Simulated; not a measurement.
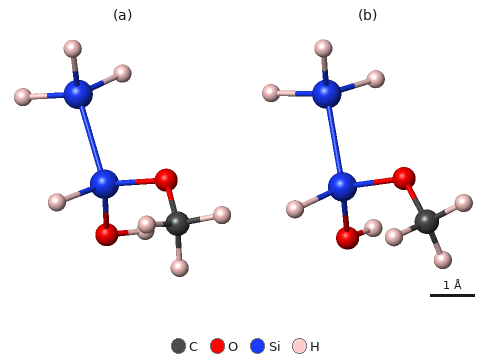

The structure of CH8O2Si2 (coarse preliminary run) before (left) and after (right) a relaxation, at one scale.

The picture is a ball-and-stick view, seen from a free direction.

The start comes from a force field.

Theory: RKS PBE-D4/def2-SVP. Settings: force threshold 0.03 eV/Å; at most 200 steps.

**Summarise the run.**

Over 10 geometry steps the energy falls by 7.74 kcal/mol. Largest force component: 2.3 eV/Å at the start, 0.0024 eV/Å at the end. The atom that moves furthest after the best rigid fit is an H atom (0.46 Å). Largest moves by element: H 0.46 Å, O 0.20 Å, Si 0.17 Å, C 0.13 Å. Some distances before and after: H–Si 1.432 → 1.507 Å, C–O 1.370 → 1.418 Å, O–Si 1.634 → 1.681 Å, C–H 1.153 → 1.109 Å. Bond angles that change, for instance: O–Si–Si 111.4° → 103.3°, Si–Si–H 107.5° → 115.3°, C–O–Si 116.4° → 123.4°. Among other motions, groups turn about O–Si by about 30°. The run took about 70 core-seconds on a shared host.
